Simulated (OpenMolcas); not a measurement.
# AlClOF (SMILES [O][Al]([F])[Cl]): UO3LYP/ANO-S-VTZP (population LoProp)

Aim: the vertical doublet–quartet gap of AlClOF at UO3LYP/ANO-S-VTZP (population LoProp), from 2 runs. 

The results are computed with OpenMolcas 26.06.

5 further runs of the same task are left out: 1 that didn't finish, 4 set aside as unsound or not needed.

### Step 1. The structure to begin with

AlClOF has 4 atoms, charge 0, and is taken as a doublet. As SMILES, `[O][Al]([F])[Cl]`. The shape is that of a PBE0-D4/def2-TZVP optimisation.

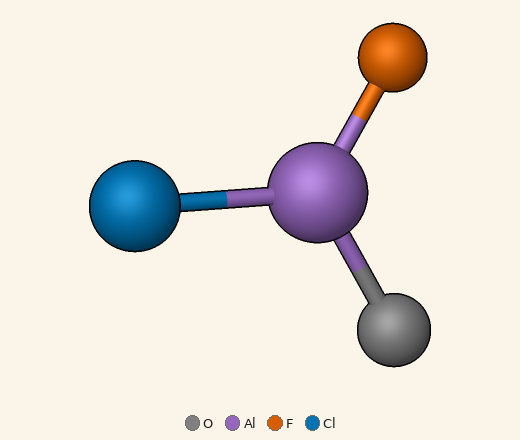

Viewed from a chosen angle; oxygen grey, aluminium purple, fluorine orange, chlorine blue.

### Step 2. The charge distribution at UO3LYP/ANO-S-VTZP (population LoProp)

Contents of job.input:

```
&gateway
coord
4
angstrom
O        0.993300       0.591700       1.294800
Al       0.061900      -0.095200       0.016700
F        0.278100      -1.671200      -0.348900
Cl      -1.277700       1.114400      -0.982900
basis
ANO-S-VTZP
group
NoSym
&seward
&scf
uhf
spin
2
ksdft
O3LYP
prorbitals
0
&loprop
```

Started as:

```sh
$ export MOLCAS_MEM=1860
$ pymolcas job.input > job.log
```

The log of the run:

```text
--- Start Module: gateway ---
[...]
--- Stop Module: gateway /rc=_RC_ALL_IS_WELL_ ---
--- Start Module: seward ---
[...]
      Basis functions          100
--- Stop Module: seward /rc=_RC_ALL_IS_WELL_ ---
[...]
--- Start Module: scf ---
[...]
       Convergence after  17 Iterations
[...]
::    Total KS-DFT energy                            -877.8038962904
[...]
      Total spin, S                                     0.5025006222
[...]
      Total electronic charge=   47.000000
      Total            charge=   -0.000000
[...]
      Dipole Moment (debye):
      Origin of the operator (angstrom)=   -0.2253    0.1456   -0.2046
                   X= -4.9381E-01               Y=  1.7392E-01               Z= -5.5203E-01           Total=  7.6081E-01
      Quadrupole Moment (debye*angstrom):
[...]
--- Stop Module: loprop /rc=_RC_ALL_IS_WELL_ ---
[...]
```

It took 92 s on 1 thread of Intel Xeon Platinum 8275CL at 3.00GHz (Skylake/Cascade Lake), shared host; peak memory 0.56 GiB.

Atomic charges (e):

```
atom  Mulliken  program's own
  O1    -0.438         -0.506
 Al2    +1.298         +1.413
  F3    -0.511         -0.576
 Cl4    -0.349         -0.331
```

### Step 3. The quartet at the same level

Contents of job.input:

```
&GATEWAY
  COORD
  4
  angstrom
  O        0.993300       0.591700       1.294800
  Al       0.061900      -0.095200       0.016700
  F        0.278100      -1.671200      -0.348900
  Cl      -1.277700       1.114400      -0.982900
  BASIS=ANO-S-VTZP
  GROUP=NoSym

&SEWARD

&SCF
  UHF
  SPIN=4
  KSDFT=O3LYP
  PRORBITALS=0

&LOPROP
```

Started as:

```sh
$ export MOLCAS_MEM=1860
$ pymolcas job.input > job.log
```

The log of the run:

```text
--- Start Module: gateway ---
[...]
--- Stop Module: gateway /rc=_RC_ALL_IS_WELL_ ---
--- Start Module: seward ---
[...]
      Basis functions          100
--- Stop Module: seward /rc=_RC_ALL_IS_WELL_ ---
[...]
--- Start Module: scf ---
[...]
       Convergence after  30 Iterations
[...]
::    Total KS-DFT energy                            -877.5783980789
[...]
       Convergence after  18 Iterations
[...]
::    Total KS-DFT energy                            -877.5782619063
[...]
      Total spin, S                                     1.5027170345
[...]
      Total electronic charge=   47.000000
      Total            charge=   -0.000000
[...]
      Dipole Moment (debye):
      Origin of the operator (angstrom)=   -0.2253    0.1456   -0.2046
                   X= -1.9587E-01               Y=  1.9975E+00               Z=  1.8693E-01           Total=  2.0158E+00
      Quadrupole Moment (debye*angstrom):
[...]
--- Stop Module: loprop /rc=_RC_ALL_IS_WELL_ ---
[...]
```

It took 2.4 min on 1 thread of Intel Xeon Platinum 8275CL at 3.00GHz (Skylake/Cascade Lake), shared host; peak memory 0.56 GiB.

Atomic charges (e):

```
atom  Mulliken  program's own
  O1    -0.028         -0.143
 Al2    +0.548         +0.810
  F3    -0.452         -0.554
 Cl4    -0.069         -0.114
```

### Step 4. What came out

Level: UO3LYP/ANO-S-VTZP (population LoProp).

```
                                        quantity          value
                           doublet: total energy  -877.80390 Eh
                          doublet: dipole moment         0.68 D
     doublet: HOMO energy (highest over α and β)       -8.65 eV
      doublet: LUMO energy (lowest over α and β)       -6.03 eV
                                   doublet: ⟨S²⟩          0.755
             doublet: mean static polarisability     38.2 bohr³
                           quartet: total energy  -877.57840 Eh
                          quartet: dipole moment         2.02 D
     quartet: HOMO energy (highest over α and β)       -3.33 eV
                                   quartet: ⟨S²⟩          3.761
             quartet: mean static polarisability    114.3 bohr³
vertical energy of the quartet above the doublet       6.136 eV
```

At this shape the quartet lies 6.14 eV (142 kcal/mol) above the doublet.
